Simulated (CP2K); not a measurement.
# Bicarbonate monohydrate: bond lengths and angles

Bicarbonate monohydrate (CH₃O₄, charge −1), its geometry optimised with PBE in CP2K. Hydrogen atoms carry no label.

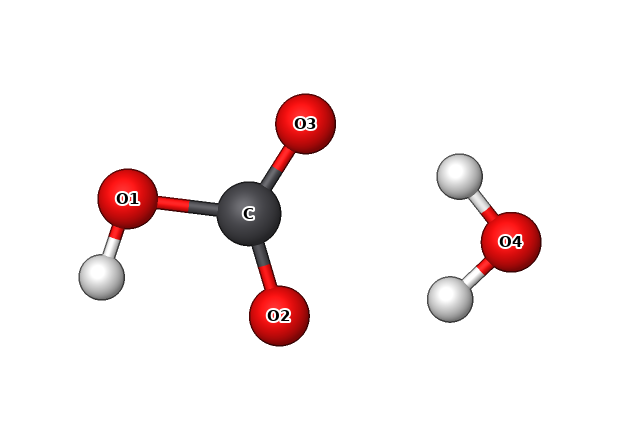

All atoms other than hydrogen lie in one plane, to within 0.01 Å. Among the bonds without hydrogen the shortest is a C–O bond with 1.253 Å, the longest an O–C bond with 1.439 Å.

| bond | length (Å) |
| --- | --- |
| O1–C | 1.439 |
| C–O2 | 1.266 |
| C–O3 | 1.253 |

```
  angle  degrees
O1–C–O2    113.9
O1–C–O3    114.8
O2–C–O3    131.3
```

The run (CP2K, relaxation, PBE, CH3O4, 8 atoms, charge -1, basis TZV2P-MOLOPT) took 5.1 min on 2 threads of Arm Neoverse V2, shared host.
